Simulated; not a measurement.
CH7NSi: molecular dynamics (part 1 of 4)

- system: CH7NSi
- method: RKS r2SCAN-D4/STO-3G

It belongs to a series of runs on one base structure; here: dynamics from the start. Figures and captions count atoms from 1; the log counts them from 0 in places.

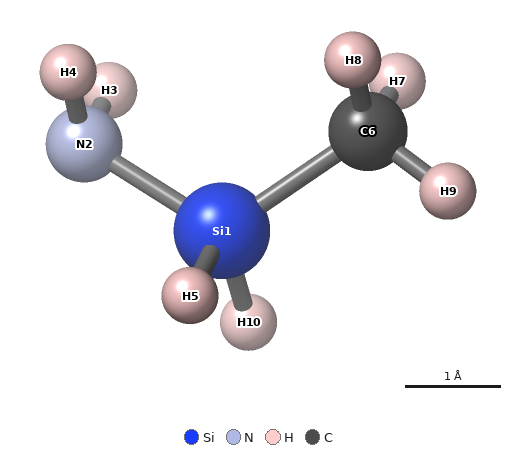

Fig. 1: The structure as given in the input (ball-and-stick view, seen at a tilt; atoms are numbered from 1 in the order of the input). Bond lengths as drawn: C–H 1.10 Å, C–Si 1.88 Å, H–N 1.05 Å, H–Si 1.45 Å and N–Si 1.79 Å.

Input file
```yaml
crystal:
  periodic: [false, false, false]
  atoms:
    - { symbol: Si, position_ang: [0.084901, -0.027522, 0.029587] }
    - { symbol: "N", position_ang: [0.059252, -0.311219, 1.793921] }
    - { symbol: H, position_ang: [-0.949303, -0.319885, 2.101115] }
    - { symbol: H, position_ang: [0.422502, 0.560651, 2.26245] }
    - { symbol: H, position_ang: [1.472885, 0.091548, -0.360585] }
    - { symbol: C, position_ang: [-0.838499, 1.510204, -0.540976] }
    - { symbol: H, position_ang: [-1.902329, 1.463395, -0.283002] }
    - { symbol: H, position_ang: [-0.42691, 2.420726, -0.091448] }
    - { symbol: H, position_ang: [-0.768096, 1.619526, -1.629221] }
    - { symbol: H, position_ang: [-0.512304, -1.187523, -0.595441] }
basis:
  gaussian: { orbitals: STO-3G }
hamiltonian:
  xc: r2scan
  dispersion: d4
md:
  timestep: 1.0
  n_steps: 250
  ensemble: nve
  temperature: 300.0
  initial_velocities: maxwell_boltzmann
  seed: 486425
```

Machine: 1 thread of Arm Neoverse V2, 24 GiB of memory available, shared host.

Run as:
```bash
dft run input.yaml --threads 1 --pin off --max-ram 2048MiB --backend cpu --events-out ev --progress --plain --runs-dir out
```

Log
```
Engine: dft, aarch64-unknown-linux-gnu
Functional definition: r2SCAN
  parameter k0 = 0.174
  parameter k1 = 0.065
  parameter a1 = 4.9479
  exchange = r2scan_x(k0 = k0, k1 = k1, a1 = a1)
  correlation = r2scan_c
358 factors; integrals over basis functions are off by at most 1.2e-5 eV
mean field evaluation 1: about -10391.7399 eV, gradient 2.3e1 eV
mean field evaluation 2: about -10391.2777 eV, gradient 2.6e1 eV
mean field evaluation 4: about -10393.3843 eV, gradient 7.4e-1 eV
mean field evaluation 8: about -10393.3233 eV, gradient 1.7e-3 eV
mean field -10393.32331160 eV, -381.9475868539 hartree, gradient 1.6e-5 eV, S^2 0.000000; 0 other end points of the search recorded, 0 dependent functions left out
the calculation of the forces begins
reference -10393.32331766 eV, -381.9475870763 hartree; 17, 17 occupied and 9, 9 virtual orbitals, 358 factors
md step     0: t =     0.00 fs  T =   300.0 K  F+E_penalty+E_count = -10393.36076329 eV  E_kin = 0.310224 eV  conserved = -10393.05053930 eV  (19 SCF iters)
these checks for a lower state are left out or cut short: starts, cluster_reference, orbital_swaps, neighbouring_geometries, increment
358 factors; integrals over basis functions are off by at most 1.2e-5 eV
mean field evaluation 16: about -10393.2903 eV, gradient 3.8e-5 eV
mean field -10393.29031261 eV, -381.9463741632 hartree, gradient 1.0e-5 eV, S^2 0.000000; 0 other end points of the search recorded, 0 dependent functions left out
the calculation of the forces begins
reference -10393.29031865 eV, -381.9463743853 hartree; 17, 17 occupied and 9, 9 virtual orbitals, 358 factors
md step     1: t =     1.00 fs  T =   270.8 K  F+E_penalty+E_count = -10393.32773669 eV  E_kin = 0.280004 eV  conserved = -10393.04773269 eV  (24 SCF iters, 3 dispersion substeps)
[... from here on the SCF iterations and repeated set-up lines of each step are left out, up to the last step ...]
md step     2: t =     2.00 fs  T =   220.8 K  F+E_penalty+E_count = -10393.27147120 eV  E_kin = 0.228344 eV  conserved = -10393.04312672 eV  (24 SCF iters, 3 dispersion substeps)
md step     3: t =     3.00 fs  T =   204.0 K  F+E_penalty+E_count = -10393.25565051 eV  E_kin = 0.210988 eV  conserved = -10393.04466265 eV  (24 SCF iters, 3 dispersion substeps)
md step     4: t =     4.00 fs  T =   205.6 K  F+E_penalty+E_count = -10393.26099781 eV  E_kin = 0.212619 eV  conserved = -10393.04837881 eV  (24 SCF iters, 3 dispersion substeps)
md step     5: t =     5.00 fs  T =   181.4 K  F+E_penalty+E_count = -10393.23519552 eV  E_kin = 0.187550 eV  conserved = -10393.04764522 eV  (24 SCF iters, 3 dispersion substeps)
md step     6: t =     6.00 fs  T =   136.7 K  F+E_penalty+E_count = -10393.18587563 eV  E_kin = 0.141357 eV  conserved = -10393.04451861 eV  (24 SCF iters, 3 dispersion substeps)
md step     7: t =     7.00 fs  T =   111.0 K  F+E_penalty+E_count = -10393.15814519 eV  E_kin = 0.114831 eV  conserved = -10393.04331419 eV  (24 SCF iters, 3 dispersion substeps)
md step     8: t =     8.00 fs  T =   120.9 K  F+E_penalty+E_count = -10393.17027438 eV  E_kin = 0.124995 eV  conserved = -10393.04527960 eV  (24 SCF iters, 3 dispersion substeps)
md step     9: t =     9.00 fs  T =   140.2 K  F+E_penalty+E_count = -10393.19310041 eV  E_kin = 0.144971 eV  conserved = -10393.04812918 eV  (24 SCF iters, 3 dispersion substeps)
md step    10: t =    10.00 fs  T =   133.8 K  F+E_penalty+E_count = -10393.18609746 eV  E_kin = 0.138315 eV  conserved = -10393.04778287 eV  (24 SCF iters, 3 dispersion substeps)
md step    11: t =    11.00 fs  T =   108.3 K  F+E_penalty+E_count = -10393.15626137 eV  E_kin = 0.112023 eV  conserved = -10393.04423854 eV  (24 SCF iters, 3 dispersion substeps)
md step    12: t =    12.00 fs  T =   106.0 K  F+E_penalty+E_count = -10393.15323783 eV  E_kin = 0.109623 eV  conserved = -10393.04361491 eV  (24 SCF iters, 3 dispersion substeps)
md step    13: t =    13.00 fs  T =   134.2 K  F+E_penalty+E_count = -10393.18565843 eV  E_kin = 0.138819 eV  conserved = -10393.04683962 eV  (24 SCF iters, 3 dispersion substeps)
md step    14: t =    14.00 fs  T =   155.3 K  F+E_penalty+E_count = -10393.20860952 eV  E_kin = 0.160556 eV  conserved = -10393.04805308 eV  (24 SCF iters, 3 dispersion substeps)
md step    15: t =    15.00 fs  T =   151.6 K  F+E_penalty+E_count = -10393.20274925 eV  E_kin = 0.156767 eV  conserved = -10393.04598244 eV  (24 SCF iters, 3 dispersion substeps)
md step    16: t =    16.00 fs  T =   147.7 K  F+E_penalty+E_count = -10393.19670350 eV  E_kin = 0.152687 eV  conserved = -10393.04401662 eV  (20 SCF iters, 3 dispersion substeps)
md step    17: t =    17.00 fs  T =   169.1 K  F+E_penalty+E_count = -10393.21948336 eV  E_kin = 0.174875 eV  conserved = -10393.04460790 eV  (24 SCF iters, 3 dispersion substeps)
md step    18: t =    18.00 fs  T =   208.0 K  F+E_penalty+E_count = -10393.26226605 eV  E_kin = 0.215054 eV  conserved = -10393.04721197 eV  (24 SCF iters, 3 dispersion substeps)
md step    19: t =    19.00 fs  T =   230.8 K  F+E_penalty+E_count = -10393.28727333 eV  E_kin = 0.238693 eV  conserved = -10393.04858010 eV  (24 SCF iters, 3 dispersion substeps)
md step    20: t =    20.00 fs  T =   221.9 K  F+E_penalty+E_count = -10393.27612250 eV  E_kin = 0.229485 eV  conserved = -10393.04663758 eV  (24 SCF iters, 3 dispersion substeps)
md step    21: t =    21.00 fs  T =   204.7 K  F+E_penalty+E_count = -10393.25643540 eV  E_kin = 0.211691 eV  conserved = -10393.04474418 eV  (24 SCF iters, 3 dispersion substeps)
md step    22: t =    22.00 fs  T =   202.1 K  F+E_penalty+E_count = -10393.25484741 eV  E_kin = 0.209027 eV  conserved = -10393.04582080 eV  (24 SCF iters, 3 dispersion substeps)
md step    23: t =    23.00 fs  T =   203.1 K  F+E_penalty+E_count = -10393.25725770 eV  E_kin = 0.210026 eV  conserved = -10393.04723132 eV  (24 SCF iters, 3 dispersion substeps)
md step    24: t =    24.00 fs  T =   189.7 K  F+E_penalty+E_count = -10393.24304571 eV  E_kin = 0.196208 eV  conserved = -10393.04683789 eV  (24 SCF iters, 3 dispersion substeps)
md step    25: t =    25.00 fs  T =   165.7 K  F+E_penalty+E_count = -10393.21693974 eV  E_kin = 0.171306 eV  conserved = -10393.04563326 eV  (24 SCF iters, 3 dispersion substeps)
md step    26: t =    26.00 fs  T =   146.7 K  F+E_penalty+E_count = -10393.19672506 eV  E_kin = 0.151655 eV  conserved = -10393.04507054 eV  (24 SCF iters, 3 dispersion substeps)
md step    27: t =    27.00 fs  T =   140.3 K  F+E_penalty+E_count = -10393.19080545 eV  E_kin = 0.145129 eV  conserved = -10393.04567619 eV  (24 SCF iters, 3 dispersion substeps)
md step    28: t =    28.00 fs  T =   139.4 K  F+E_penalty+E_count = -10393.19065413 eV  E_kin = 0.144194 eV  conserved = -10393.04646007 eV  (24 SCF iters, 3 dispersion substeps)
md step    29: t =    29.00 fs  T =   134.7 K  F+E_penalty+E_count = -10393.18553404 eV  E_kin = 0.139254 eV  conserved = -10393.04627989 eV  (24 SCF iters, 3 dispersion substeps)
md step    30: t =    30.00 fs  T =   127.7 K  F+E_penalty+E_count = -10393.17787560 eV  E_kin = 0.132035 eV  conserved = -10393.04584075 eV  (24 SCF iters, 3 dispersion substeps)
md step    31: t =    31.00 fs  T =   124.5 K  F+E_penalty+E_count = -10393.17444421 eV  E_kin = 0.128696 eV  conserved = -10393.04574813 eV  (24 SCF iters, 3 dispersion substeps)
md step    32: t =    32.00 fs  T =   126.2 K  F+E_penalty+E_count = -10393.17655181 eV  E_kin = 0.130552 eV  conserved = -10393.04599975 eV  (24 SCF iters, 3 dispersion substeps)
md step    33: t =    33.00 fs  T =   129.0 K  F+E_penalty+E_count = -10393.17974942 eV  E_kin = 0.133400 eV  conserved = -10393.04634930 eV  (20 SCF iters, 3 dispersion substeps)
md step    34: t =    34.00 fs  T =   128.0 K  F+E_penalty+E_count = -10393.17859932 eV  E_kin = 0.132402 eV  conserved = -10393.04619683 eV  (24 SCF iters, 3 dispersion substeps)
md step    35: t =    35.00 fs  T =   124.6 K  F+E_penalty+E_count = -10393.17468382 eV  E_kin = 0.128891 eV  conserved = -10393.04579294 eV  (24 SCF iters, 3 dispersion substeps)
md step    36: t =    36.00 fs  T =   123.7 K  F+E_penalty+E_count = -10393.17357490 eV  E_kin = 0.127894 eV  conserved = -10393.04568062 eV  (25 SCF iters, 3 dispersion substeps)
md step    37: t =    37.00 fs  T =   127.6 K  F+E_penalty+E_count = -10393.17759252 eV  E_kin = 0.131900 eV  conserved = -10393.04569212 eV  (24 SCF iters, 3 dispersion substeps)
md step    38: t =    38.00 fs  T =   136.4 K  F+E_penalty+E_count = -10393.18696754 eV  E_kin = 0.141095 eV  conserved = -10393.04587284 eV  (24 SCF iters, 3 dispersion substeps)
md step    39: t =    39.00 fs  T =   147.0 K  F+E_penalty+E_count = -10393.19849770 eV  E_kin = 0.151967 eV  conserved = -10393.04653099 eV  (24 SCF iters, 3 dispersion substeps)
md step    40: t =    40.00 fs  T =   152.7 K  F+E_penalty+E_count = -10393.20411049 eV  E_kin = 0.157896 eV  conserved = -10393.04621480 eV  (24 SCF iters, 3 dispersion substeps)
md step    41: t =    41.00 fs  T =   158.1 K  F+E_penalty+E_count = -10393.20880257 eV  E_kin = 0.163521 eV  conserved = -10393.04528183 eV  (24 SCF iters, 3 dispersion substeps)
md step    42: t =    42.00 fs  T =   172.6 K  F+E_penalty+E_count = -10393.22438658 eV  E_kin = 0.178496 eV  conserved = -10393.04589093 eV  (24 SCF iters, 3 dispersion substeps)
md step    43: t =    43.00 fs  T =   188.8 K  F+E_penalty+E_count = -10393.24228521 eV  E_kin = 0.195272 eV  conserved = -10393.04701319 eV  (24 SCF iters, 3 dispersion substeps)
md step    44: t =    44.00 fs  T =   191.8 K  F+E_penalty+E_count = -10393.24560433 eV  E_kin = 0.198351 eV  conserved = -10393.04725322 eV  (24 SCF iters, 3 dispersion substeps)
md step    45: t =    45.00 fs  T =   177.7 K  F+E_penalty+E_count = -10393.23029137 eV  E_kin = 0.183742 eV  conserved = -10393.04654912 eV  (24 SCF iters, 3 dispersion substeps)
md step    46: t =    46.00 fs  T =   156.7 K  F+E_penalty+E_count = -10393.20747804 eV  E_kin = 0.162019 eV  conserved = -10393.04545874 eV  (24 SCF iters, 3 dispersion substeps)
md step    47: t =    47.00 fs  T =   143.2 K  F+E_penalty+E_count = -10393.19338029 eV  E_kin = 0.148050 eV  conserved = -10393.04533036 eV  (24 SCF iters, 3 dispersion substeps)
md step    48: t =    48.00 fs  T =   138.5 K  F+E_penalty+E_count = -10393.18961012 eV  E_kin = 0.143171 eV  conserved = -10393.04643865 eV  (24 SCF iters, 3 dispersion substeps)
md step    49: t =    49.00 fs  T =   130.5 K  F+E_penalty+E_count = -10393.18146947 eV  E_kin = 0.134901 eV  conserved = -10393.04656809 eV  (24 SCF iters, 3 dispersion substeps)
md step    50: t =    50.00 fs  T =   117.5 K  F+E_penalty+E_count = -10393.16717196 eV  E_kin = 0.121530 eV  conserved = -10393.04564235 eV  (20 SCF iters, 3 dispersion substeps)
md step    51: t =    51.00 fs  T =   109.1 K  F+E_penalty+E_count = -10393.15857631 eV  E_kin = 0.112789 eV  conserved = -10393.04578713 eV  (24 SCF iters, 3 dispersion substeps)
md step    52: t =    52.00 fs  T =   105.2 K  F+E_penalty+E_count = -10393.15482172 eV  E_kin = 0.108764 eV  conserved = -10393.04605767 eV  (25 SCF iters, 3 dispersion substeps)
md step    53: t =    53.00 fs  T =   102.4 K  F+E_penalty+E_count = -10393.15173739 eV  E_kin = 0.105871 eV  conserved = -10393.04586602 eV  (25 SCF iters, 3 dispersion substeps)
md step    54: t =    54.00 fs  T =   101.5 K  F+E_penalty+E_count = -10393.15081843 eV  E_kin = 0.104911 eV  conserved = -10393.04590789 eV  (25 SCF iters, 3 dispersion substeps)
md step    55: t =    55.00 fs  T =   102.6 K  F+E_penalty+E_count = -10393.15195548 eV  E_kin = 0.106134 eV  conserved = -10393.04582172 eV  (25 SCF iters, 3 dispersion substeps)
md step    56: t =    56.00 fs  T =   106.7 K  F+E_penalty+E_count = -10393.15616369 eV  E_kin = 0.110327 eV  conserved = -10393.04583691 eV  (25 SCF iters, 3 dispersion substeps)
md step    57: t =    57.00 fs  T =   112.6 K  F+E_penalty+E_count = -10393.16267480 eV  E_kin = 0.116480 eV  conserved = -10393.04619462 eV  (24 SCF iters, 3 dispersion substeps)
md step    58: t =    58.00 fs  T =   118.4 K  F+E_penalty+E_count = -10393.16799865 eV  E_kin = 0.122395 eV  conserved = -10393.04560357 eV  (24 SCF iters, 3 dispersion substeps)
md step    59: t =    59.00 fs  T =   131.6 K  F+E_penalty+E_count = -10393.18103768 eV  E_kin = 0.136068 eV  conserved = -10393.04496942 eV  (24 SCF iters, 3 dispersion substeps)
md step    60: t =    60.00 fs  T =   157.0 K  F+E_penalty+E_count = -10393.20878861 eV  E_kin = 0.162321 eV  conserved = -10393.04646794 eV  (24 SCF iters, 3 dispersion substeps)
md step    61: t =    61.00 fs  T =   177.2 K  F+E_penalty+E_count = -10393.23067358 eV  E_kin = 0.183193 eV  conserved = -10393.04748038 eV  (24 SCF iters, 3 dispersion substeps)
md step    62: t =    62.00 fs  T =   179.9 K  F+E_penalty+E_count = -10393.23239155 eV  E_kin = 0.186072 eV  conserved = -10393.04631982 eV  (24 SCF iters, 3 dispersion substeps)
md step    63: t =    63.00 fs  T =   177.1 K  F+E_penalty+E_count = -10393.22878182 eV  E_kin = 0.183116 eV  conserved = -10393.04566587 eV  (24 SCF iters, 3 dispersion substeps)
md step    64: t =    64.00 fs  T =   177.5 K  F+E_penalty+E_count = -10393.22990616 eV  E_kin = 0.183582 eV  conserved = -10393.04632380 eV  (24 SCF iters, 3 dispersion substeps)
md step    65: t =    65.00 fs  T =   174.4 K  F+E_penalty+E_count = -10393.22721006 eV  E_kin = 0.180311 eV  conserved = -10393.04689902 eV  (24 SCF iters, 3 dispersion substeps)
md step    66: t =    66.00 fs  T =   159.4 K  F+E_penalty+E_count = -10393.21164017 eV  E_kin = 0.164873 eV  conserved = -10393.04676710 eV  (24 SCF iters, 3 dispersion substeps)
md step    67: t =    67.00 fs  T =   135.6 K  F+E_penalty+E_count = -10393.18582045 eV  E_kin = 0.140239 eV  conserved = -10393.04558170 eV  (20 SCF iters, 3 dispersion substeps)
md step    68: t =    68.00 fs  T =   119.0 K  F+E_penalty+E_count = -10393.16772851 eV  E_kin = 0.123070 eV  conserved = -10393.04465844 eV  (24 SCF iters, 3 dispersion substeps)
md step    69: t =    69.00 fs  T =   118.6 K  F+E_penalty+E_count = -10393.16893910 eV  E_kin = 0.122633 eV  conserved = -10393.04630609 eV  (24 SCF iters, 3 dispersion substeps)
md step    70: t =    70.00 fs  T =   114.4 K  F+E_penalty+E_count = -10393.16616428 eV  E_kin = 0.118266 eV  conserved = -10393.04789781 eV  (25 SCF iters, 3 dispersion substeps)
md step    71: t =    71.00 fs  T =    89.0 K  F+E_penalty+E_count = -10393.13810824 eV  E_kin = 0.092036 eV  conserved = -10393.04607182 eV  (25 SCF iters, 3 dispersion substeps)
md step    72: t =    72.00 fs  T =    64.2 K  F+E_penalty+E_count = -10393.11011269 eV  E_kin = 0.066394 eV  conserved = -10393.04371900 eV  (25 SCF iters, 3 dispersion substeps)
md step    73: t =    73.00 fs  T =    68.6 K  F+E_penalty+E_count = -10393.11537878 eV  E_kin = 0.070901 eV  conserved = -10393.04447781 eV  (25 SCF iters, 3 dispersion substeps)
md step    74: t =    74.00 fs  T =    93.7 K  F+E_penalty+E_count = -10393.14369639 eV  E_kin = 0.096867 eV  conserved = -10393.04682945 eV  (25 SCF iters, 3 dispersion substeps)
md step    75: t =    75.00 fs  T =   108.8 K  F+E_penalty+E_count = -10393.16024870 eV  E_kin = 0.112547 eV  conserved = -10393.04770143 eV  (24 SCF iters, 3 dispersion substeps)
md step    76: t =    76.00 fs  T =   102.9 K  F+E_penalty+E_count = -10393.15228488 eV  E_kin = 0.106457 eV  conserved = -10393.04582802 eV  (24 SCF iters, 3 dispersion substeps)
md step    77: t =    77.00 fs  T =   101.6 K  F+E_penalty+E_count = -10393.14839385 eV  E_kin = 0.105085 eV  conserved = -10393.04330904 eV  (24 SCF iters, 3 dispersion substeps)
md step    78: t =    78.00 fs  T =   133.9 K  F+E_penalty+E_count = -10393.18327684 eV  E_kin = 0.138439 eV  conserved = -10393.04483807 eV  (24 SCF iters, 3 dispersion substeps)
md step    79: t =    79.00 fs  T =   179.3 K  F+E_penalty+E_count = -10393.23418052 eV  E_kin = 0.185453 eV  conserved = -10393.04872730 eV  (24 SCF iters, 3 dispersion substeps)
md step    80: t =    80.00 fs  T =   191.4 K  F+E_penalty+E_count = -10393.24658229 eV  E_kin = 0.197937 eV  conserved = -10393.04864573 eV  (24 SCF iters, 3 dispersion substeps)
md step    81: t =    81.00 fs  T =   170.8 K  F+E_penalty+E_count = -10393.22152454 eV  E_kin = 0.176610 eV  conserved = -10393.04491419 eV  (24 SCF iters, 3 dispersion substeps)
md step    82: t =    82.00 fs  T =   162.8 K  F+E_penalty+E_count = -10393.21191622 eV  E_kin = 0.168330 eV  conserved = -10393.04358642 eV  (24 SCF iters, 3 dispersion substeps)
```

Time and hardware: the r2SCAN-D4/STO-3G dynamics run behind this (10 atoms in its input) needed 7.9 min (wall time) on one thread of Arm Neoverse V2. The machine was shared, so the time is rough. The program was a development build.
